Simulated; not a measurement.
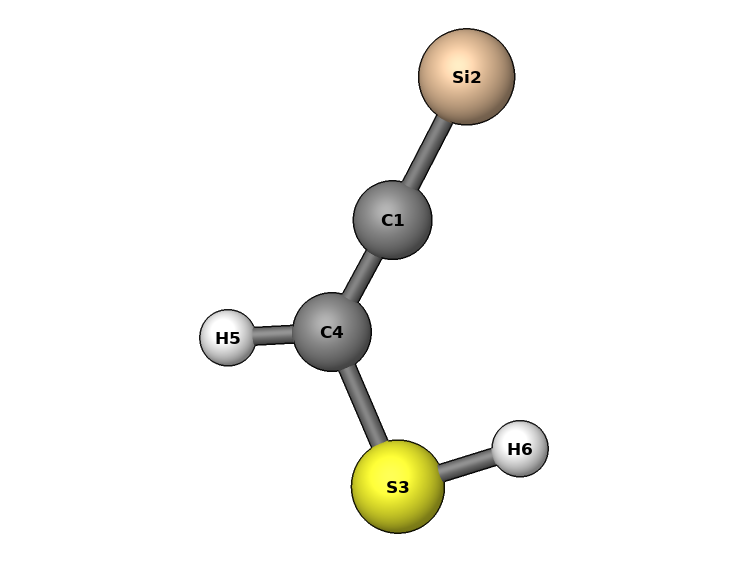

The questions are on Mulliken charges. The computed structure is the end point of a PBE-D4/def2-SVP optimisation. No frequency run is at hand to confirm it as a minimum. Properties computed with RKS PBE-D4/def2-SVP.

Give the Mulliken charges atom by atom.

```tsv
atom	value (e)
C1	−0.16
Si2	0.05
S3	0.04
C4	−0.13
H5	0.10
H6	0.10
```

Mulliken values depend strongly on the basis set and can even reverse the polarity of a bond.

The run behind this (6 atoms in its input) took 18 s of wall time on 2 threads of Arm Neoverse V1. The host was shared, so the time is rough. The program was a development build.
